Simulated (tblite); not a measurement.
**Frequency calculation of CH$_{6}$Si**

System: CH$_{6}$Si (methylsilane).
Method: GFN2-xTB harmonic vibrations, gas phase (tblite 0.8.0).

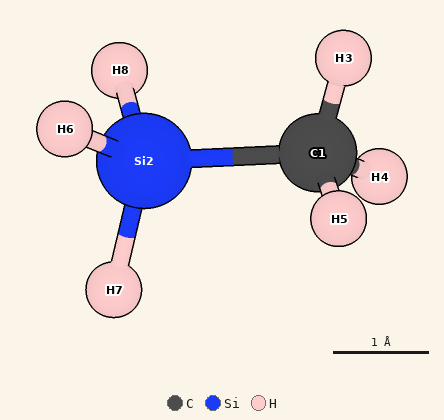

The structure (ball-and-stick view, seen at a tilt; atoms are numbered from 1 in the order of the input).

## The input
```
{"job": {"kind": "ir", "xc": "GFN2-xTB", "basis": "xTB"}, "charge": 0, "multiplicity": 1}
C     -0.973464    -0.115745     0.014264
Si     0.907764     0.111030    -0.024718
H     -1.439459     0.567315     0.719356
H     -1.243531    -1.126014     0.309656
H     -1.412308     0.070328    -0.962333
H      1.225971     1.481361    -0.432417
H      1.493590    -0.830629    -0.981830
H      1.459552    -0.138821     1.308893
```

The first line tells a small driver script what to run in tblite; the rest is the geometry in Å.

Hardware: 1 CPU thread, shared host.

Command:
```bash
OMP_NUM_THREADS=1 python <driver script> task.json out
```

## Log
```
mode    cm-1     km/mol
  1     163.1      0.00
  2     510.3     40.92
  3     511.0     40.97
  4     748.1      1.04
  5     787.6    100.11
  6     789.2     98.38
  7     799.6    448.56
  8     836.1    167.84
  9     836.8    166.26
 10    1373.7      7.54
 11    1491.2      0.04
 12    1491.9      0.04
 13    2252.9    444.84
 14    2254.0    450.71
 15    2260.9     84.14
 16    3033.3     40.73
 17    3033.7     40.56
 18    3037.7      2.26
ZPE 156.776  H(298)-E 170.752  G(298)-E 93.759 kJ/mol  S 258.24 J/(mol K)
```

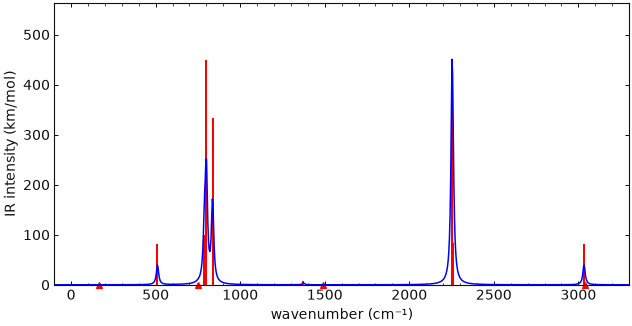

Harmonic infrared spectrum, unscaled: sticks (degenerate modes added up, dark ones marked on the axis) with a Lorentzian envelope of 16 cm⁻¹ full width, scaled to the tallest stick. 18 modes from 163 to 3038 cm⁻¹, none imaginary. The strongest line is at 2254 cm⁻¹ (451 km/mol).

## Results in brief

- outcome: converged
- total energy: −188.2927 eV
- zero-point energy: 37.4700 kcal/mol
- peak memory: 0.19 GiB

Cost: the GFN2-xTB harmonic vibrations run behind this (8 atoms in its input) took 0.15 s (wall time) on one thread of AMD EPYC 7B13. The machine was shared with other jobs.
